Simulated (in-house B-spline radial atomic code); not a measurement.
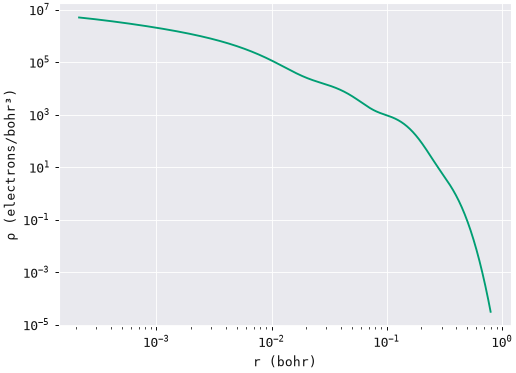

System: the Pu⁶⁹⁺ ion, configuration [Ar] 3d6 4d1 (3d5/2: 6, 4d5/2: 1). Theory: Dirac-Hartree-Fock, average of configuration, Fermi nucleus, basis-set limit (computed with an in-house B-spline radial code).

```
Z = 94
electrons = 25.0
configuration = 1s2 2s2 2p6 3s2 3p6 3d+6 4d+1
hamiltonian = dirac
method = hf
spin_polarised = False
nucleus = fermi
rms_radius = 5.8948
mass_number = 244
atomic_mass = 244.064204401
speed_of_light = 137.035999084
```

The plot shows the electron density ρ(r) on a logarithmic scale.

### Read the plot.

The density falls from 5.0×10⁶ electrons/bohr³ at the inner end (r = 0.00021 bohr) to 0.001 at r = 0.676 bohr, a common measure of the size of an atom or ion. The highest occupied orbital, 4d5/2 (⟨r⟩ = 0.273 bohr, −4524 eV), is also the most diffuse and sets the fall-off far out: over the last part drawn ln ρ falls by 28 per bohr, against 2√(−2ε) = 36 for the pure exponential. The steps in the slope mark the shells; the radial density has its minima at 0.018 and 0.081 bohr.

The run behind this needed 0.52 s of wall time on one thread (processor not recorded).
